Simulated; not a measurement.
## 1T-SnS2 bilayer, AB: dipole of the cell against applied field, fitted and tested on a withheld row

System: 1T-SnS2 bilayer, AB, 4 S and 2 Sn in the cell. Cell as run: a = 3.666, b = 3.666, c = 26.904 Å, angles 90.0, 90.0, 120.0°, 6 atoms. From the study “1T-SnS2 bilayer (AB) in a perpendicular field”.

Method: plane-wave DFT, PBE-D3(BJ), built-in PAW; response to a field along the normal, atoms held. The program's warnings: xc potential rough in thin density. Semilocal functionals give gaps that are too small, and excitons are not included. The field series itself is without spin-orbit coupling.

The table, with one value held back:

```csv
applied field (V/Å),dipole of the cell (e·Å)
-0.05,-0.0309
0,0.0000
0.05,0.0309
0.1,?
0.2,0.1237
0.3,0.1857
```

**Question.** Choose a law, fit it, and give the withheld dipole of the cell (applied field = 0.1 V/Å).

**Law.** In a weak field the induced dipole is proportional to the field, so the points should lie on a straight line whose intercept is the permanent dipole. In symbols, p = c0 + c1 F, with dipole of the cell in e·Å.

**Fit.** Least squares on 5 rows: the means are 0.1 for F and 0.06188 for the value; the sums about the means are Sxx = 0.085 and Sxy = 0.0526. So c1 = Sxy/Sxx = 0.618824 and c0 = 0.06188 − c1 × 0.1 = -2.3529e-6.

```csv
applied field (V/Å),computed,fit,computed − fit
-0.05,-0.0309,-0.03094,0.00004
0,0.0000,0.00000,0.00000
0.05,0.0309,0.03094,-0.00004
0.2,0.1237,0.12376,-0.00006
0.3,0.1857,0.18564,0.00006
```

The slope, 0.619 e Å²/V, is the response of the cell; times 14.40 eV Å it is a polarisability volume α of 8.91 Å³. Over the cell's area of 11.64 Å², 4πα/A = 9.62 Å, which in a slab model is d (1 − 1/ε).

**Prediction.** At applied field = 0.1 V/Å the law predicts 0.06188 e·Å. The computed value is 0.0619 e·Å, within one unit of its last digit of the prediction. The row lies between fitted rows, so this is an interpolation. The miss is of the size of the rounding of the printed values.

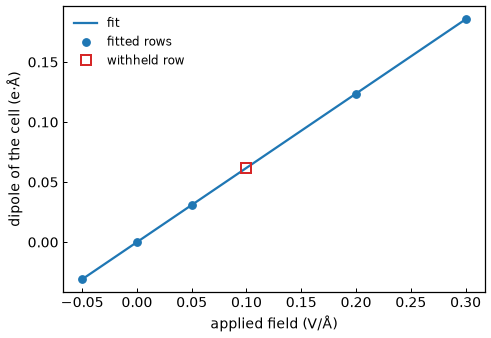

The rows, the fitted law and the withheld row.

Measured cost of this study's runs, whether or not they are used above (PBE-D3(BJ), SnS2, 6 atoms, k-mesh 18×18×1, cutoff 420 eV), all on 4 threads of Arm Neoverse V1, shared host:

| run | runs | wall time |
| --- | --- | --- |
| SCF, bands and DOS | 2 | 29 to 31 s each |
| SCF and bands | 4 | 19 to 20 s each |

[Logs are printed without paths, hosts, clocks, repeated set-up lines and the standing remarks that a program may print on its own settings, such as how far it seeks lower states.]

[Hosts, paths, dates, database ids (printed as entryN), source tags and the programs' standing remarks are cut or masked in the printed files.]

[Maps of the electrostatic potential energy from the program leave out the sawtooth potential of an applied field or a dipole correction, so their vacuum need not be flat; planar profiles and work functions include it.]
